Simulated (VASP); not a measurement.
**Band-structure run of NaLaMnMoO6 (part 1 of 3)**

The run: band-structure run of NaLaMnMoO6 (I-4, 10 atoms in the cell). Method and program: Kohn-Sham DFT of a periodic cell, rev-vdW-DF2, VASP PAW PBE potentials, recommended, spin-polarised (VASP 6.6.1).

The structure was built on a prototype by a generator; it need not be a known phase.

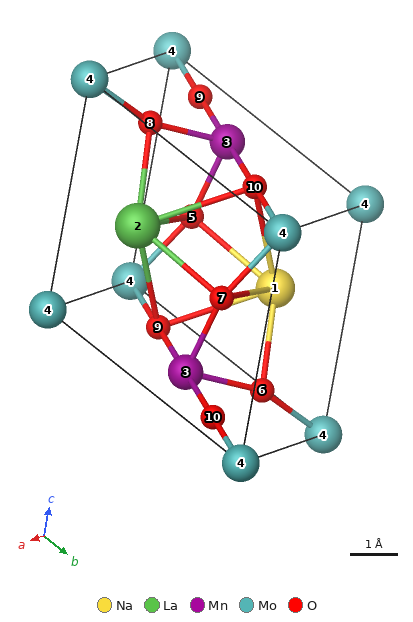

Figure 1. The structure as given in the input (ball-and-stick view of the cell of the calculation, seen slightly off an axis; atoms are numbered from 1 in the order of the input).

### INCAR
```
SYSTEM = NaLaMnMoO6
AGGAC    = 0.0          
ALGO     = Normal         ! electronic algorithm
EDIFF    = 1E-6           ! SCF threshold, eV
ENCUT    = 520            ! plane-wave cutoff, eV
GGA      = MK             ! functional
ISIF     = 2              ! what is computed and relaxed
ISMEAR   = -1             ! smearing method
ISPIN    = 2              ! spin polarisation
KPAR     = 4            
LASPH    = .TRUE.         ! aspherical terms in the spheres
LCHARG   = .FALSE.        ! write CHGCAR
LMAXMIX  = 6              ! l up to which the mixer works
LORBIT   = 11             ! projections on sites
LREAL    = .FALSE.        ! projectors in reciprocal space
LUSE_VDW = .TRUE.       
LWAVE    = .FALSE.        ! write WAVECAR
MAGMOM   = 0 0 4 1 0 0 0 0 0 0 ! initial moments
NBANDS   = 56             ! bands
NELM     = 150            ! most SCF steps
PARAM1   = 0.1234       
PARAM2   = 0.711357     
PREC     = Accurate       ! precision mode
SIGMA    = 0.05           ! smearing width, eV
ZAB_VDW  = -1.8867
```

### KPOINTS
```
k-points
0
G
  7 7 7
  0 0 0
```

### KPOINTS_OPT
```
path GXYSGZS1NPY1Z,XP
15
line-mode
reciprocal
 0.0000000000  0.0000000000  0.0000000000  G
 0.0000000000  0.0000000000  0.5000000000  X

 0.0000000000  0.0000000000  0.5000000000  X
-0.2438732594  0.2438732594  0.5000000000  Y

-0.2438732594  0.2438732594  0.5000000000  Y
-0.3719366297  0.3719366297  0.3719366297  S

-0.3719366297  0.3719366297  0.3719366297  S
 0.0000000000  0.0000000000  0.0000000000  G

 0.0000000000  0.0000000000  0.0000000000  G
 0.5000000000  0.5000000000 -0.5000000000  Z

 0.5000000000  0.5000000000 -0.5000000000  Z
 0.3719366297  0.6280633703 -0.3719366297  S1

 0.3719366297  0.6280633703 -0.3719366297  S1
 0.0000000000  0.5000000000  0.0000000000  N

 0.0000000000  0.5000000000  0.0000000000  N
 0.2500000000  0.2500000000  0.2500000000  P

 0.2500000000  0.2500000000  0.2500000000  P
 0.5000000000  0.5000000000 -0.2438732594  Y1

 0.5000000000  0.5000000000 -0.2438732594  Y1
 0.5000000000  0.5000000000 -0.5000000000  Z

 0.0000000000  0.0000000000  0.5000000000  X
 0.2500000000  0.2500000000  0.2500000000  P
```

### POSCAR
```
NaLaMnMoO6                              
1.0
   -2.7022634656      2.7022634047      3.8681269279
    2.7022634656     -2.7022634047      3.8681269279
    2.7022634047      2.7022634656     -3.8681269279
  Na              La              Mn              Mo              O             
     1     1     1     1     6
Direct
     0.2500000000000000    0.7500000000000000    0.5000000000000000
     0.7500000000000000    0.2500000000000000    0.5000000000000000
     0.5000000000000000    0.5000000000000000    0.0000000000000000
     0.0000000000000000    0.0000000000000000    0.0000000000000000
     0.2100684715935694    0.2982896561677020    0.5050032419980579
     0.2949347704044885    0.7899315284064307    0.0882211845741326
     0.7932864141696440    0.7050652295955114    0.4949967580019420
     0.7017103438322979    0.2067135858303559    0.9117788154258675
     0.2529293390667591    0.2529293390667591    0.0000000000000000
     0.7470706609332408    0.7470706609332408    0.0000000000000000
```

Launch command:
```bash
cat potpaw_PBE.64/Na_pv/POTCAR potpaw_PBE.64/La/POTCAR potpaw_PBE.64/Mn_pv/POTCAR potpaw_PBE.64/Mo_sv/POTCAR potpaw_PBE.64/O/POTCAR > POTCAR
mpirun -np 4 vasp_std > vasp.out
```

### OSZICAR
```
N       E                     dE             d eps       ncg     rms          rms(c)
DAV:   1     0.104446514652E+04    0.10445E+04   -0.39148E+04 14720   0.215E+03
DAV:   2     0.105119872565E+03   -0.93935E+03   -0.82839E+03 12280   0.538E+02
DAV:   3    -0.671071346151E+02   -0.17223E+03   -0.16216E+03 14680   0.209E+02
DAV:   4    -0.782504988747E+02   -0.11143E+02   -0.10882E+02 17120   0.535E+01
DAV:   5    -0.789146995547E+02   -0.66420E+00   -0.65135E+00 20968   0.108E+01    0.595E+01
DAV:   6    -0.801143066698E+02   -0.11996E+01   -0.16388E+02 17064   0.838E+01    0.663E+01
DAV:   7    -0.693684548180E+02    0.10746E+02   -0.74808E+01 13976   0.951E+01    0.430E+01
DAV:   8    -0.642702516655E+02    0.50982E+01   -0.48848E+01 18256   0.280E+01    0.167E+01
DAV:   9    -0.620195282394E+02    0.22507E+01   -0.39025E+00 17072   0.121E+01    0.786E+00
DAV:  10    -0.618388553818E+02    0.18067E+00   -0.11304E+00 16968   0.465E+00    0.534E+00
[... 43 further cycles ...]
DAV:   1     0.962661183969E+05   -0.17104E+05     2616
DAV:   2     0.884227371194E+05   -0.78434E+04     2072
DAV:   3     0.870854612866E+05   -0.13373E+04     2544
DAV:   4     0.869807112486E+05   -0.10475E+03     2808
DAV:   5     0.869742772666E+05   -0.64340E+01     3568
DAV:   6     0.869740952194E+05   -0.18205E+00     2720
DAV:   7     0.869740836340E+05   -0.11585E-01     3648
DAV:   8     0.869740833162E+05   -0.31781E-03     2720
DAV:   9     0.869740832872E+05   -0.28989E-04     3368
DAV:  10     0.869740832866E+05   -0.58350E-06     1712
```

### Parts of OUTCAR
```
SYSTEM = NaLaMnMoO6
   EDIFF = 1E-6
   ENCUT = 520
   GGA = MK
   ISIF = 2
   ISMEAR = -1
   ISPIN = 2
   LASPH = .TRUE.
   LORBIT = 11
   LREAL = .FALSE.
   NELM = 150
   PREC = Accurate

 ion  position               nearest neighbor table
   1  0.250  0.750  0.500-
   2  0.750  0.250  0.500-   6 2.50   7 2.50   5 2.50   8 2.50   9 2.70  10 2.70   9 2.70  10 2.70
                             3 3.32   3 3.32   4 3.32   4 3.32   3 3.32   4 3.32   4 3.32   3 3.32
   3  0.500  0.500  0.000-   9 1.91  10 1.91   7 1.92   8 1.92   5 1.92   6 1.92   2 3.32   2 3.32
                             2 3.32   2 3.32
   4  0.000  0.000  0.000-   9 1.96  10 1.96   8 1.96   5 1.96   6 1.96   7 1.96   2 3.32   2 3.32
                             2 3.32   2 3.32
   5  0.210  0.298  0.505-   3 1.92   4 1.96   2 2.50
   6  0.295  0.790  0.088-   3 1.92   4 1.96   2 2.50
   7  0.793  0.705  0.495-   3 1.92   4 1.96   2 2.50
   8  0.702  0.207  0.912-   3 1.92   4 1.96   2 2.50
   9  0.253  0.253  0.000-   3 1.91   4 1.96   2 2.70   2 2.70
  10  0.747  0.747  0.000-   3 1.91   4 1.96   2 2.70   2 2.70

  LATTYP: Found a body centered tetragonal cell.
 ALAT       =     5.4045268703
 C/A-ratio  =     1.4314396138

  Lattice vectors:

 A1 = (  -2.7022634656,   2.7022634047,   3.8681269279)
 A2 = (   2.7022634656,  -2.7022634047,   3.8681269279)
 A3 = (   2.7022634047,   2.7022634656,  -3.8681269279)

Analysis of symmetry for initial positions (statically):
=====================================================================
 Subroutine PRICEL returns:
 Original cell was already a primitive cell.

 Routine SETGRP: Setting up the symmetry group for a
 body centered tetragonal supercell.

 Subroutine GETGRP returns: Found  4 space group operations
 (whereof  4 operations were pure point group operations)
 out of a pool of 16 trial point group operations.

The static configuration has the point symmetry S_4 .

Analysis of symmetry for dynamics (positions and initial velocities):
=====================================================================
 Subroutine PRICEL returns:
 Original cell was already a primitive cell.

 Routine SETGRP: Setting up the symmetry group for a
 body centered tetragonal supercell.

 Subroutine GETGRP returns: Found  4 space group operations
 (whereof  4 operations were pure point group operations)
 out of a pool of 16 trial point group operations.

The dynamic configuration has the point symmetry S_4 .

Analysis of structural, dynamic, and magnetic symmetry:
=====================================================================
 Subroutine PRICEL returns:
 Original cell was already a primitive cell.

 Routine SETGRP: Setting up the symmetry group for a
 body centered tetragonal supercell.

 Subroutine GETGRP returns: Found  4 space group operations
 (whereof  4 operations were pure point group operations)
 out of a pool of 16 trial point group operations.

The overall configuration has the point symmetry S_4 .

 Subroutine INISYM returns: Found  4 space group operations
 (whereof  4 operations are pure point group operations),
 and found     1 'primitive' translations

----------------------------------------------------------------------------------------

                                     Primitive cell

  volume of cell :     112.9838

  direct lattice vectors                    reciprocal lattice vectors
    -2.702263466  2.702263405  3.868126928    -0.000000002  0.185030073  0.129261529
     2.702263466 -2.702263405  3.868126928     0.185030073  0.000000002  0.129261529
     2.702263405  2.702263466 -3.868126928     0.185030071  0.185030075  0.000000000

  length of vectors
     5.437541841  5.437541841  5.437541841     0.225709261  0.225709261  0.261672038

  position of ions in fractional coordinates (direct lattice)
     0.250000000  0.750000000  0.500000000
     0.750000000  0.250000000  0.500000000
     0.500000000  0.500000000  0.000000000
     0.000000000  0.000000000  0.000000000
     0.210068472  0.298289656  0.505003242
     0.294934770  0.789931528  0.088221185
     0.793286414  0.705065230  0.494996758
     0.701710344  0.206713586  0.911778815
     0.252929339  0.252929339  0.000000000
     0.747070661  0.747070661  0.000000000

  ion indices of the primitive-cell ions
   primitive index   ion index
                 1           1
                 2           2
                 3           3
                 4           4
                 5           5
                 6           6
                 7           7
                 8           8
                 9           9
                10          10

----------------------------------------------------------------------------------------

 KPOINTS: k-points

Automatic generation of k-mesh.
 Grid dimensions read from file:
 generate k-points for:    7    7    7

 Generating k-lattice:

  Cartesian coordinates                     Fractional coordinates (reciprocal lattice)
    -0.000000000  0.026432868  0.018465933     0.142857143 -0.000000000  0.000000000
     0.026432868  0.000000000  0.018465933     0.000000000  0.142857143  0.000000000
     0.026432867  0.026432868  0.000000000     0.000000000 -0.000000000  0.142857143

  Length of vectors
     0.032244180  0.032244180  0.037381720

  Shift w.r.t. Gamma in fractional coordinates (k-lattice)
     0.000000000  0.000000000  0.000000000

 Subroutine IBZKPT returns following result:
 ===========================================

 Found     52 irreducible k-points:

 Following reciprocal coordinates:
            Coordinates               Weight
  0.000000  0.000000  0.000000      1.000000
  0.142857  0.000000  0.000000      8.000000
  0.285714  0.000000  0.000000      8.000000
  0.428571  0.000000  0.000000      8.000000
  0.142857  0.142857 -0.000000      8.000000
  0.285714  0.142857 -0.000000      8.000000
 -0.142857 -0.285714  0.000000      8.000000
  0.428571  0.142857  0.000000      8.000000
 -0.142857 -0.428571  0.000000      8.000000
 -0.428571  0.142857  0.000000      8.000000
 -0.142857  0.428571 -0.000000      8.000000
 -0.285714  0.142857 -0.000000      8.000000
 -0.142857  0.285714 -0.000000      8.000000
 -0.142857  0.142857 -0.000000      4.000000
  0.285714  0.285714  0.000000      8.000000
  0.428571  0.285714 -0.000000      8.000000
 -0.285714 -0.428571  0.000000      8.000000
 -0.428571  0.285714 -0.000000      8.000000
 -0.285714  0.428571 -0.000000      8.000000
 -0.285714  0.285714 -0.000000      4.000000
  0.428571  0.428571  0.000000      8.000000
 -0.428571  0.428571  0.000000      4.000000
  0.142857  0.142857  0.142857      8.000000
  0.285714  0.142857  0.142857      8.000000
 [... further k-points ...]
   k-points           NKPTS =     52   k-points in BZ     NKDIM =     52   number of bands    NBANDS=     56
   number of dos      NEDOS =    301   number of ions     NIONS =     10
   total plane-waves  NPLWV =  64000
   dimension x,y,z NGX =    40 NGY =   40 NGZ =   40
   dimension x,y,z NGXF=    80 NGYF=   80 NGZF=   80
   ions per type =               1   1   1   1   6
   NGX,Y,Z   is equivalent  to a cutoff of  12.23, 12.23, 12.23 a.u.
   NGXF,Y,Z  is equivalent  to a cutoff of  24.46, 24.46, 24.46 a.u.
 SYSTEM =  NaLaMnMoO6
   PREC   = accura    normal or accurate (medium, high low for compatibility)
   ISTART =      0    job   : 0-new  1-cont  2-samecut
   ICHARG =      2    charge: 1-file 2-atom 10-const
   ISPIN  =      2    spin polarized calculation?
   LNONCOLLINEAR =      F non collinear calculations
   LSORBIT =      F    spin-orbit coupling
   LASPH  =      T    aspherical Exc in radial PAW
   ENCUT  =  520.0 eV  38.22 Ry    6.18 a.u.  10.11 10.11 10.11*2*pi/ulx,y,z
   NELM   =    150;   NELMIN=  2; NELMDL= -5     # of ELM steps
   EDIFF  = 0.1E-05   stopping-criterion for ELM
   LREAL  =      F    real-space projection
   EDIFFG = 0.1E-04   stopping-criterion for IOM
   NSW    =      0    number of steps for IOM
   IBRION =     -1    ionic relax: 0-MD 1-quasi-New 2-CG
   NFREE  =      0    steps in history (QN), initial steepest desc. (CG)
   ISIF   =      2    stress and relaxation
   ISYM   =      2    0-nonsym 1-usesym 2-fastsym
   POTIM  = 0.5000    time-step for ionic-motion
   TEBEG  =    0.0;   TEEND  =   0.0 temperature during run
   PSTRESS=    0.0 pullay stress
   NELECT =      81.0000    total number of electrons
   NUPDOWN=      -1.0000    fix difference up-down
   EMIN   =  10.00;   EMAX   =-10.00  energy-range for DOS
   EFERMI =   0.00;   METHOD = LEGACY
   ISMEAR =    -1;   SIGMA  =   0.05  broadening in eV -4-tet -1-fermi 0-gaus
   EFERMI_NEDOS =   21; number of points for ismear=-14 and -15
   IALGO  =     38    algorithm
   IMIX   =      4    mixing-type and parameters
     AMIX     =   0.40;   BMIX     =  1.00
     AMIX_MAG =   1.60;   BMIX_MAG =  1.00
  volume/ion in A,a.u.               =      11.30        76.25
  Fermi-wavevector in a.u.,A,eV,Ry     =   1.465203  2.768832 29.209259  2.146820
  Thomas-Fermi vector in A             =   2.581088
   LORBIT       =     11    0 simple, 1 ext, 2 COOP (PROOUT), +10 PAW based schemes
   GGA     = MK    functional components
   LHFCALC =     F    Hartree Fock is set to
   AEXX    =    0.0000 exact exchange contribution
   IVDW_NL    =     1    kernel type
   BPARAM     = 6.3000
   IVDW    =     0    specifies the selected vdW correction
   LEPSILON=     F    determine dielectric tensor
   LRPA    =     F    only Hartree local field effects (RPA)
 spin polarized calculation
  energy-cutoff  :      520.00
  volume of cell :      112.98
 maximum number of plane-waves:      3057
   NGX = 21   NGY = 21   NGZ = 21

 number of electron      81.0000006 magnetization       0.5362741

 number of electron      81.0000017 magnetization      -1.4740481
```
